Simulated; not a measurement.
# IrRh2: from a guess to a relaxed structure, part 2 of 4

The task: take a trial cell of IrRh2 to zero force and stress.

DFT PBE, scalar-relativistic, plane waves, PAW. The steps go on from the part before.

### 3 Coarse relaxation

input.yaml reads:

```yaml
crystal:
  lattice:
    - [2.6965578, 0.0, 0.0]
    - [-1.3482789, 2.33528756, 0.0]
    - [0.0, 0.0, 13.1307976]
  atoms:
    - { symbol: Ir, position: [0.66666667, 0.33333333, 0.16666667] }
    - { symbol: Ir, position: [0.66666667, 0.33333333, 0.83333333] }
    - { symbol: Rh, position: [0.33333333, 0.66666667, 0.0] }
    - { symbol: Rh, position: [0.33333333, 0.66666667, 0.33333333] }
    - { symbol: Rh, position: [0.33333333, 0.66666667, 0.66666667] }
    - { symbol: Rh, position: [0.66666667, 0.33333333, 0.5] }
basis:
  ecutwfc: 420
kpoints:
  mp_grid: { grid: [6, 6, 2] }
hamiltonian:
  xc: pbe
scf:
  occupations: { method: gaussian, width: 0.1 }
  lower_state_search: "off"
output:
  forces: true
  stress: true
  eigenvalues: true
relax:
  adjacent_minimum: "off"
  f_tol: 0.04
  max_steps: 70
  cell: { stress_tol: 0.4 }
```

Run with:

```bash
$ dft run input.yaml --threads 1 --pin off --max-ram 2560MiB --backend cpu --events-out ev --progress --plain --runs-dir out
```

The program printed:

```text
Warning: RAYON_NUM_THREADS=1 ignored (pool sized by the plan → 1); use --threads N
Engine: dft, x86_64-unknown-linux-gnu
Pseudopotentials: kind: paw
Pseudopotential: Ir, paw, valence charge 17, recommended cutoff 420 eV (normal), Ir.paw
Pseudopotential: Rh, paw, valence charge 17, recommended cutoff 420 eV (normal), Rh.paw
Functional definition: PBE
  parameter kappa = 0.804
  parameter beta = 0.06672455060314922
  exchange = pbe_x(kappa = kappa, mu = beta*pi^2/3)
  correlation = pbe_c(beta = beta)
Crystal: 6 atoms, lattice volume = 82.688 Å³
Basis set: ecut = 420 eV, 1657 PW (Γ), exchange–correlation on 40×40×180 points (8 copies of the dense FFT grid, shifted against one another)
Bands: 62, of which v1, the nominal top of the filled ones, is band 51 counted from 1 (50 counted from 0)
Symmetry: 12 space group operations
Space group: P-6m2 (ITA 187), of the structure as read, at distance tolerance 4.4e-5 Å
k-points: 14 of 72 (time reversal used)
Non-local potential: Ir, projectors of the file, l = 0: 3, l = 1: 2, l = 2: 2, l = 3: 1
Non-local potential: Rh, projectors of the file, l = 0: 3, l = 1: 2, l = 2: 2, l = 3: 1
PAW form: soft (Blöchl's): semilocal exchange-correlation on the pseudo side does not see the compensation charge
PAW one-centre angular grid: Ir, 590 points (default); XC on 64 Gauss nodes
PAW one-centre angular grid: Rh, 590 points (default); XC on 64 Gauss nodes
Initial density: superposition of atomic densities (neutral atoms: chi_scale 0, normalization atom), corrected by the library's trained network
Initial wavefunctions: pseudopotential atomic-orbital guess
Functional: x = pbe(κ = 0.804, μ = 0.2195149727645171), c = pbe(β = 0.06672455060314922)
SCF iter   1: F=—  HF=-49481.777631 eV  |F-HF|=—  |Δ(HF+E_count)|=         —  Δρ=1.74e-2  dr2=1.55e-1  ethr=1.77e-3  ⟨swp⟩=5.6  Hψ=2889  notcnv=0  defer=6
preconditioner: auto → Kerker (q_TF=auto, 2.825 Å⁻¹)  [metal: Δε(μ)=0.017 eV  Ē_g=7.096 eV  σ=0.100 eV  W_gap=0.09  n_scr=28 (ndim 8)  ℏωp=30.0 eV  f_vac=0.000  D(μ)=11.53/eV (n_scr^D=164)]
SCF iter   2: F=—  HF=-49481.774950 eV  |F-HF|=—  |Δ(HF+E_count)|=   2.68e-3  Δρ=9.02e-3  dr2=5.47e-2  ethr=1.52e-4  ⟨swp⟩=1.0  Hψ=1008  notcnv=0  defer=6
SCF iter   3: F=—  HF=-49481.772886 eV  |F-HF|=—  |Δ(HF+E_count)|=   2.06e-3  Δρ=1.04e-3  dr2=2.20e-3  ethr=5.37e-5  ⟨swp⟩=1.1  Hψ=841  notcnv=0  defer=6
SCF iter   4: F=—  HF=-49481.772801 eV  |F-HF|=—  |Δ(HF+E_count)|=   8.48e-5  Δρ=2.73e-4  dr2=1.38e-4  ethr=2.16e-6  ⟨swp⟩=1.1  Hψ=849  notcnv=0  defer=6
SCF iter   5: F=—  HF=-49481.772792 eV  |F-HF|=—  |Δ(HF+E_count)|=   8.94e-6  Δρ=7.68e-5  dr2=1.61e-5  ethr=1.35e-7  ⟨swp⟩=2.3  Hψ=1264  notcnv=0  defer=6
SCF iter   6: F=—  HF=-49481.772757 eV  |F-HF|=—  |Δ(HF+E_count)|=   3.53e-5  Δρ=2.73e-5  dr2=9.00e-7  ethr=1.58e-8  ⟨swp⟩=1.2  Hψ=853  notcnv=0  defer=6
SCF iter   7: F=—  HF=-49481.772757 eV  |F-HF|=—  |Δ(HF+E_count)|=   9.67e-9  Δρ=5.96e-6  dr2=1.15e-7  ethr=9.80e-11  ⟨swp⟩=8.1  Hψ=3095  notcnv=0
SCF iter   8: F=-49481.772757 eV  HF=-49481.772757 eV  |F-HF|=1.57e-8  |Δ(HF+E_count)|=   5.29e-9  Δρ=2.26e-6  dr2=1.70e-8  ethr=9.80e-11  ⟨swp⟩=3.2  Hψ=2368  notcnv=0
SCF 1 converged in 8 iterations: F = -49481.772757 eV  dr2 = 1.70e-8
relax step   1: F+E_penalty+E_count = -49481.77275687 eV  Δ(F+E_penalty+E_count) = +0.000e0 eV  max|allowed force component| = 1.845e-1 eV/Å  Δτ_max = 0.0000 Å  P = +10.751 GPa  Ω = 82.688 Å³  (8 SCF iters, dr2 threshold 1.00e-7 eV, accepted)
Crystal: 6 atoms, lattice volume = 89.172 Å³
Basis set: ecut = 420 eV, 1771 PW (Γ), exchange–correlation on 40×40×180 points (8 copies of the dense FFT grid, shifted against one another)
Initial density: handed on by an earlier stage of this run
Initial wavefunctions: those handed on with the density
iter 1 solved again at ethr=2.58e-3 eV; its pass at ethr=3.10e-3 eV (dr2=2.63e0 eV) is discarded
SCF iter   1: F=—  HF=-49481.812116 eV  |F-HF|=—  |Δ(HF+E_count)|=         —  Δρ=1.92e-2  dr2=2.63e0  ethr=2.58e-3  ⟨swp⟩=1.0  Hψ=3627  notcnv=0
preconditioner: auto → Kerker (q_TF=auto, 2.790 Å⁻¹)  [metal: Δε(μ)=0.006 eV  Ē_g=6.492 eV  σ=0.100 eV  W_gap=0.04  n_scr=40 (ndim 8)  ℏωp=28.9 eV  f_vac=0.000  D(μ)=11.98/eV (n_scr^D=176)]
SCF iter   2: F=—  HF=-49481.782092 eV  |F-HF|=—  |Δ(HF+E_count)|=   3.00e-2  Δρ=8.76e-3  dr2=7.25e-1  ethr=2.58e-3  ⟨swp⟩=1.0  Hψ=868  notcnv=0
SCF iter   3: F=—  HF=-49481.772000 eV  |F-HF|=—  |Δ(HF+E_count)|=   1.01e-2  Δρ=1.63e-3  dr2=4.25e-2  ethr=7.11e-4  ⟨swp⟩=1.0  Hψ=868  notcnv=0
SCF iter   4: F=—  HF=-49481.771085 eV  |F-HF|=—  |Δ(HF+E_count)|=   9.15e-4  Δρ=4.13e-4  dr2=2.53e-3  ethr=4.16e-5  ⟨swp⟩=1.0  Hψ=868  notcnv=0
SCF iter   5: F=—  HF=-49481.771020 eV  |F-HF|=—  |Δ(HF+E_count)|=   6.53e-5  Δρ=1.38e-4  dr2=1.55e-4  ethr=2.48e-6  ⟨swp⟩=1.0  Hψ=868  notcnv=0
SCF iter   6: F=—  HF=-49481.770996 eV  |F-HF|=—  |Δ(HF+E_count)|=   2.43e-5  Δρ=4.87e-5  dr2=3.09e-6  ethr=1.52e-7  ⟨swp⟩=1.1  Hψ=869  notcnv=0
SCF iter   7: F=-49481.770995 eV  HF=-49481.770996 eV  |F-HF|=1.35e-7  |Δ(HF+E_count)|=   8.43e-8  Δρ=1.16e-5  dr2=2.07e-7  ethr=5.88e-10  ⟨swp⟩=5.4  Hψ=3016  notcnv=0
SCF 2 converged in 7 iterations: F = -49481.770995 eV  dr2 = 2.07e-7
relax step   2: F+E_penalty+E_count = -49481.77099547 eV  Δ(F+E_penalty+E_count) = +1.761e-3 eV  max|allowed force component| = 1.046e-1 eV/Å  Δτ_max = 0.0207 Å  P = -10.366 GPa  Ω = 89.172 Å³  energy of the carried Pulay correction = -4.268e-3 eV  (7 SCF iters, dr2 threshold 6.00e-7 eV, accepted)
Crystal: 6 atoms, lattice volume = 85.965 Å³
Basis set: ecut = 420 eV, 1681 PW (Γ), exchange–correlation on 40×40×180 points (8 copies of the dense FFT grid, shifted against one another)
iter 1 solved again at ethr=5.02e-4 eV; its pass at ethr=3.10e-3 eV (dr2=5.12e-1 eV) is discarded
SCF iter   1: F=—  HF=-49481.912033 eV  |F-HF|=—  |Δ(HF+E_count)|=         —  Δρ=8.67e-3  dr2=5.13e-1  ethr=5.02e-4  ⟨swp⟩=1.3  Hψ=3930  notcnv=0
preconditioner: auto → Kerker (q_TF=auto, 2.807 Å⁻¹)  [metal: Δε(μ)=0.011 eV  Ē_g=6.806 eV  σ=0.100 eV  W_gap=0.06  n_scr=40 (ndim 8)  ℏωp=29.4 eV  f_vac=0.000  D(μ)=10.12/eV (n_scr^D=126)]
SCF iter   2: F=—  HF=-49481.905152 eV  |F-HF|=—  |Δ(HF+E_count)|=   6.88e-3  Δρ=4.00e-3  dr2=1.45e-1  ethr=5.02e-4  ⟨swp⟩=1.0  Hψ=868  notcnv=0
SCF iter   3: F=—  HF=-49481.902840 eV  |F-HF|=—  |Δ(HF+E_count)|=   2.31e-3  Δρ=6.89e-4  dr2=6.47e-3  ethr=1.42e-4  ⟨swp⟩=1.0  Hψ=868  notcnv=0
SCF iter   4: F=—  HF=-49481.902674 eV  |F-HF|=—  |Δ(HF+E_count)|=   1.66e-4  Δρ=1.59e-4  dr2=3.99e-4  ethr=6.34e-6  ⟨swp⟩=1.0  Hψ=868  notcnv=0
SCF iter   5: F=—  HF=-49481.902654 eV  |F-HF|=—  |Δ(HF+E_count)|=   2.05e-5  Δρ=5.81e-5  dr2=2.63e-5  ethr=3.92e-7  ⟨swp⟩=1.0  Hψ=868  notcnv=0
SCF iter   6: F=-49481.902653 eV  HF=-49481.902653 eV  |F-HF|=3.10e-7  |Δ(HF+E_count)|=   6.07e-7  Δρ=1.73e-5  dr2=4.39e-7  ethr=5.88e-10  ⟨swp⟩=3.5  Hψ=3309  notcnv=0
SCF 3 converged in 6 iterations: F = -49481.902653 eV  dr2 = 4.39e-7
relax step   3: F+E_penalty+E_count = -49481.90265279 eV  Δ(F+E_penalty+E_count) = -1.317e-1 eV  max|allowed force component| = 2.144e-2 eV/Å  Δτ_max = 0.0104 Å  P = -1.203 GPa  Ω = 85.965 Å³  energy of the carried Pulay correction = -2.198e-3 eV  (6 SCF iters, dr2 threshold 6.00e-7 eV, accepted)
Crystal: 6 atoms, lattice volume = 85.567 Å³
iter 1 solved again at ethr=7.65e-6 eV; its pass at ethr=3.10e-3 eV (dr2=7.80e-3 eV) is discarded
SCF iter   1: F=—  HF=-49481.904473 eV  |F-HF|=—  |Δ(HF+E_count)|=         —  Δρ=1.05e-3  dr2=7.73e-3  ethr=7.65e-6  ⟨swp⟩=1.3  Hψ=2624  notcnv=0
preconditioner: auto → Kerker (q_TF=auto, 2.809 Å⁻¹)  [metal: Δε(μ)=0.017 eV  Ē_g=6.813 eV  σ=0.100 eV  W_gap=0.09  n_scr=40 (ndim 8)  ℏωp=29.5 eV  f_vac=0.000  D(μ)=10.37/eV (n_scr^D=150)]
SCF iter   2: F=—  HF=-49481.904396 eV  |F-HF|=—  |Δ(HF+E_count)|=   7.72e-5  Δρ=4.84e-4  dr2=2.15e-3  ethr=7.58e-6  ⟨swp⟩=1.0  Hψ=868  notcnv=0
SCF iter   3: F=—  HF=-49481.904359 eV  |F-HF|=—  |Δ(HF+E_count)|=   3.63e-5  Δρ=8.55e-5  dr2=9.34e-5  ethr=2.10e-6  ⟨swp⟩=1.0  Hψ=868  notcnv=0
SCF iter   4: F=—  HF=-49481.904353 eV  |F-HF|=—  |Δ(HF+E_count)|=   5.95e-6  Δρ=2.29e-5  dr2=7.51e-6  ethr=9.16e-8  ⟨swp⟩=1.0  Hψ=868  notcnv=0
SCF iter   5: F=—  HF=-49481.904353 eV  |F-HF|=—  |Δ(HF+E_count)|=   1.24e-7  Δρ=9.01e-6  dr2=9.47e-7  ethr=7.36e-9  ⟨swp⟩=1.0  Hψ=868  notcnv=0
SCF iter   6: F=-49481.904353 eV  HF=-49481.904353 eV  |F-HF|=4.70e-9  |Δ(HF+E_count)|=   2.31e-8  Δρ=2.45e-6  dr2=7.35e-9  ethr=5.88e-10  ⟨swp⟩=3.1  Hψ=2240  notcnv=0
SCF 4 converged in 6 iterations: F = -49481.904353 eV  dr2 = 7.35e-9
relax step   4: F+E_penalty+E_count = -49481.90435322 eV  Δ(F+E_penalty+E_count) = -1.700e-3 eV  max|allowed force component| = 1.046e-2 eV/Å  Δτ_max = 0.0005 Å  P = +0.097 GPa  Ω = 85.567 Å³  energy of the carried Pulay correction = -1.935e-3 eV  (6 SCF iters, dr2 threshold 6.00e-7 eV, accepted)
Initial wavefunctions: pseudopotential atomic-orbital guess (no wavefunctions were taken with the density)
iter 1 solved again at ethr=7.20e-8 eV; its pass at ethr=3.10e-3 eV (dr2=7.35e-5 eV) is discarded
SCF iter   1: F=—  HF=-49481.905611 eV  |F-HF|=—  |Δ(HF+E_count)|=         —  Δρ=5.62e-4  dr2=6.71e-6  ethr=7.20e-8  ⟨swp⟩=3.0  Hψ=4886  notcnv=0
preconditioner: auto → Kerker (q_TF=auto, 2.809 Å⁻¹)  [metal: Δε(μ)=0.016 eV  Ē_g=6.813 eV  σ=0.100 eV  W_gap=0.09  n_scr=40 (ndim 8)  ℏωp=29.5 eV  f_vac=0.000  D(μ)=10.43/eV (n_scr^D=150)]
SCF iter   2: F=—  HF=-49481.905965 eV  |F-HF|=—  |Δ(HF+E_count)|=   3.54e-4  Δρ=2.86e-4  dr2=1.72e-6  ethr=6.58e-9  ⟨swp⟩=1.2  Hψ=872  notcnv=0
SCF iter   3: F=—  HF=-49481.906094 eV  |F-HF|=—  |Δ(HF+E_count)|=   1.29e-4  Δρ=3.93e-6  dr2=3.96e-9  ethr=1.69e-9  ⟨swp⟩=2.7  Hψ=1606  notcnv=0
iter 4 did not close the SCF: its close was put off for the readings that it lacked (scf_convergence_deferred on its scf_iter line)
SCF iter   4: F=-49481.906094 eV  HF=-49481.906094 eV  |F-HF|=3.64e-10  |Δ(HF+E_count)|=   1.15e-8  Δρ=6.84e-7  dr2=5.79e-10  ethr=3.88e-12  ⟨swp⟩=2.5  Hψ=1381  notcnv=0
iter 5 did not close the SCF: its close was put off for the readings that it lacked (scf_convergence_deferred on its scf_iter line)
SCF iter   5: F=-49481.906094 eV  HF=-49481.906094 eV  |F-HF|=8.00e-11  |Δ(HF+E_count)|=    0.00e0  Δρ=1.91e-7  dr2=9.38e-11  ethr=1.00e-12  ⟨swp⟩=1.0  Hψ=868  notcnv=0
SCF iter   6: F=-49481.906094 eV  HF=-49481.906094 eV  |F-HF|=1.46e-11  |Δ(HF+E_count)|=  2.91e-11  Δρ=6.77e-8  dr2=9.93e-12  ethr=1.00e-12  ⟨swp⟩=1.2  Hψ=1807  notcnv=0
SCF 5 converged in 6 iterations: F = -49481.906094 eV  dr2 = 9.93e-12
relax step   5: F+E_penalty+E_count = -49481.90609424 eV  Δ(F+E_penalty+E_count) = -1.741e-3 eV  max|allowed force component| = 1.048e-2 eV/Å  Δτ_max = 0.0000 Å  P = +0.084 GPa  Ω = 85.567 Å³  stress off target by 1.24e-1 GPa  SCF on the basis re-selected at this cell (its energy is not comparable with the rows above)  (6 SCF iters)
basis re-selected at this cell: Δ(F+E_penalty+E_count) = -1.741e-3 eV, ΔP = -0.013 GPa vs the last step (what re-selecting the basis moved, of the pressure what is left beyond the Pulay correction that the steps carried, after the strain that the cell walked since its last selection, with what the two solves' SCF thresholds leave and, on support functions, any second-order correction that the steps lacked; it is no measure of the basis error at this ecutwfc). This SCF's stress stands 1.24e-1 GPa from its target on what of the cell is left free (relax.cell.stress_tol is 4.00e-1 GPa) and its largest allowed force component is 1.05e-2 eV/Å (relax.f_tol is 4.00e-2 eV/Å): within both
SCF converged after 6 iterations
Free energy (F): -49481.906094 eV
Harris-Foulkes:  -49481.906094 eV  (|F-HF|=1.46e-11)
Internal energy: -49481.853965 eV  (E = F + TS)
E sigma→0 (E₀):  -49481.880030 eV
Entropy (-TS):   -0.052129 eV (-8.688 meV/atom)
Fermi energy:    22.770740 eV
--- Per-component energies (eV) ---
  E_band       = -573.625656
  E_kinetic    = 3535.190562
  E_local      = -8583.745808  (includes V_loc(G=0)·N_el)
  E_nonlocal   = 1563.546071
  E_hartree    = 3085.869870
  E_xc         = -1422.286931
  E_vxc        = -1712.804413  (∫ρ·V_xc dr)
  E_paw        = -32794.076327  (= ΣΔE_a)
  E_vpaw       = -1547.555439  (= ΣTr[D̂ρ^β])
  E_aug_tail   = 0.003661  (compensation charges beyond the density's cutoff)
  E_ewald      = -14866.355064
  E_smearing   = -0.052129  (= −TS)
  E_closure    = -0.000000  (closes the sum)
  Σ components = -49481.906094   (vs F -49481.906094, Δ=0.00e0)
--- Forces (eV/Å), atoms counted from 1 ---
  atom   1  Ir    -0.00000000    -0.00000000     0.01047784
  atom   2  Ir    -0.00000000    -0.00000000    -0.01047784
  atom   3  Rh     0.00000000     0.00000000     0.00000000
  atom   4  Rh     0.00000000     0.00000000    -0.00235797
  atom   5  Rh     0.00000000     0.00000000     0.00235797
  atom   6  Rh    -0.00000000    -0.00000000    -0.00000000
  max |Σ_I F_I| component: 1.39e-17 eV/Å
--- Stress (GPa, compression-positive) ---
        0.123630      -0.000000      -0.000000
       -0.000000       0.123630       0.000000
       -0.000000       0.000000       0.005616
  P = ⅓ Tr σ = 0.0843 GPa (0.843 kbar)
--- Band table (eV; the first three rows and the last of 14) ---
  k-point 0: bands = ["-69.8758", "-69.8758", "-56.1257", "-56.0861", "-56.0782", "-55.8930", "-26.8373", "-26.8154", "-26.4519", "-26.4519", "-26.4513", "-26.4513", "-24.2178", "-24.0857", "-24.0553", "-23.7241", "-23.7241", "-23.6879", "-23.6765", "-23.6765", "-23.6683", "-23.6683", "-23.4990", "-23.4990", "13.3674", "14.0501", "15.6947", "16.2248", "16.5056", "16.9917", "19.2389", "19.2389", "19.3012", "19.3538", "19.3538", "19.3704", "19.6828", "19.6828", "19.8297", "19.8297", "19.8398", "19.9545", "19.9545", "20.3511", "20.3511", "20.4992", "20.5267", "20.6957", "20.6957", "21.7251", "21.7251", "21.7316", "21.7316", "22.7748", "22.7748", "22.9436", "22.9436", "23.0376", "23.0376", "23.3140", "31.0625", "35.1711"]
  k-point 1: bands = ["-69.8758", "-69.8758", "-56.1257", "-56.0861", "-56.0782", "-55.8930", "-26.8372", "-26.8154", "-26.4518", "-26.4518", "-26.4513", "-26.4513", "-24.2151", "-24.0988", "-24.0446", "-23.7241", "-23.7241", "-23.6882", "-23.6765", "-23.6765", "-23.6683", "-23.6683", "-23.4990", "-23.4990", "13.4168", "13.9479", "15.7848", "16.1986", "16.6509", "16.8909", "19.2586", "19.2586", "19.2871", "19.3632", "19.3632", "19.4384", "19.5832", "19.6285", "19.6285", "19.7462", "19.7462", "19.8256", "20.0944", "20.0944", "20.2779", "20.2779", "21.0211", "21.0211", "21.0807", "21.0807", "22.1247", "22.2744", "22.2744", "22.4386", "22.5279", "22.5279", "22.9847", "22.9847", "23.0613", "23.0613", "32.3738", "32.5563"]
  k-point 2: bands = ["-69.8667", "-69.8667", "-56.1117", "-56.0704", "-56.0642", "-55.8807", "-26.8132", "-26.7977", "-26.5882", "-26.5865", "-26.4845", "-26.4838", "-24.1807", "-24.0749", "-24.0532", "-23.8355", "-23.8077", "-23.7876", "-23.7512", "-23.7068", "-23.6955", "-23.6683", "-23.6013", "-23.5230", "14.3375", "14.9708", "16.4385", "16.8366", "17.1867", "17.6517", "18.5167", "18.5581", "18.7802", "18.9413", "19.1098", "19.1734", "19.4169", "19.6459", "19.8298", "19.8939", "19.9542", "20.2063", "20.2557", "20.3200", "20.3280", "20.4308", "20.5486", "20.6470", "20.9511", "20.9766", "21.6392", "21.6524", "21.9414", "21.9625", "22.8270", "22.9789", "23.2710", "24.0756", "24.2797", "26.9266", "30.9610", "35.3707"]
  k-point 13: bands = ["-69.8346", "-69.8346", "-56.0624", "-56.0150", "-56.0150", "-55.8378", "-26.8326", "-26.8252", "-26.8211", "-26.8192", "-26.7357", "-26.7280", "-24.0767", "-24.0557", "-24.0343", "-24.0343", "-24.0288", "-24.0089", "-23.9954", "-23.9785", "-23.9778", "-23.7871", "-23.7388", "-23.7061", "17.0038", "17.3053", "17.5237", "17.5276", "17.7519", "17.8308", "17.8709", "18.1862", "18.3080", "18.3605", "18.5060", "18.9370", "19.0817", "19.4724", "19.4777", "19.5430", "19.6367", "19.7288", "20.8435", "20.8771", "21.0096", "21.1171", "22.6073", "22.6493", "22.7971", "22.8363", "22.8658", "22.9421", "23.0475", "23.1647", "27.6062", "28.3614", "29.1897", "29.2231", "29.4090", "29.4258", "29.7312", "30.2378"]
--- Relaxed structure (4 steps of the walk, 4 accepted, 1 SCFs on fresh bases) ---
  F+E_penalty+E_count = -49481.90609424 eV   max|allowed force component| = 1.048e-2 eV/Å   (the final SCF, on the basis selected at the relaxed cell)
  cell:  # Å, volume = 85.5668 Å³
    - [2.7493283103438344, 0.0, 0.0]
    - [-1.3746641551719172, 2.3809881601015075, 0.0]
    - [0.0, 0.0, 13.071378354544857]
  atoms:
    - { symbol: Ir, position: [0.6666666666666666, 0.3333333333333334, 0.16749071212540648] }
    - { symbol: Ir, position: [0.6666666666666666, 0.3333333333333334, 0.8325092878745936] }
    - { symbol: Rh, position: [0.33333333333333337, 0.6666666666666667, 0.0] }
    - { symbol: Rh, position: [0.33333333333333337, 0.6666666666666667, 0.3331655549206348] }
    - { symbol: Rh, position: [0.33333333333333337, 0.6666666666666667, 0.6668344450793652] }
    - { symbol: Rh, position: [0.6666666666666666, 0.3333333333333334, 0.5] }
```

Wall time 31 s (1 thread of Intel Xeon Platinum 8259CL at 2.50GHz (Skylake/Cascade Lake), shared host); peak memory 0.43 GiB.

Relaxation path:

| step | E - E(step 1) (eV/cell) | largest force component (eV/Å) | pressure (GPa) | volume (Å³) |
| --- | --- | --- | --- | --- |
| 1 | 0.0000 | 0.1845 | 10.75 | 82.69 |
| 2 | 0.0018 | 0.1046 | -10.37 | 89.17 |
| 3 | -0.1299 | 0.0214 | -1.20 | 85.97 |
| 4 | -0.1316 | 0.0105 | 0.10 | 85.57 |
| 5 | -0.1333 | 0.0105 | 0.08 | 85.57 |

Step 1 is the start. Step 5 repeats the geometry before it on a plane-wave basis chosen anew for that cell, so its energy need not be comparable with the rows above. The walk judges its steps with a correction for the finite basis (Pulay term) that this column leaves out, so accepted steps can climb here and lower ones be refused.

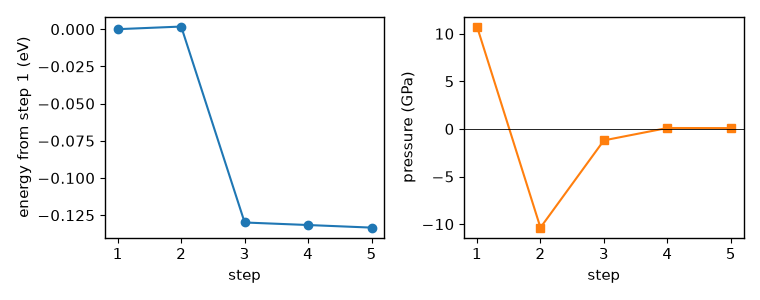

Energy and pressure along the relaxation.

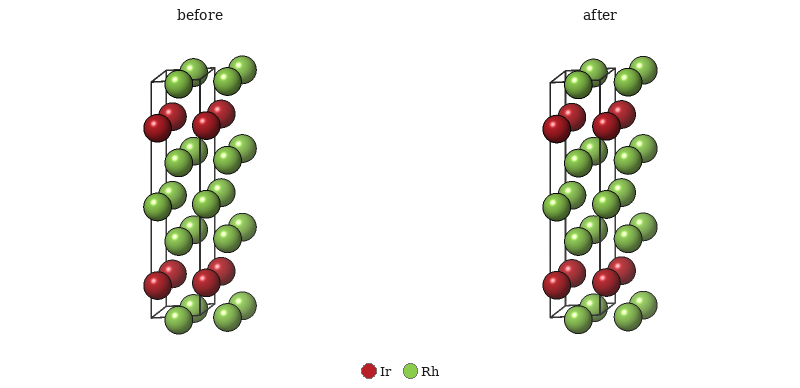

The structure before (left) and after (right) the relaxation, drawn at the same scale. The change is too small to see at this scale.

|  | before | after | change |
| --- | --- | --- | --- |
| a (Å) | 2.697 | 2.749 | +2.0 % |
| b (Å) | 2.697 | 2.749 | +2.0 % |
| c (Å) | 13.131 | 13.071 | -0.5 % |
| volume (Å³/atom) | 13.78 | 14.26 | +3.5 % |
| shortest distance (Å) | 2.686 | 2.685 | 0.0 % |
| space group (0.01 Å) | P-6m2 | P-6m2 | same |

The run keeps the 12 symmetry operations of the start, so it could not have lowered the symmetry.

[end of part 2 of 4]
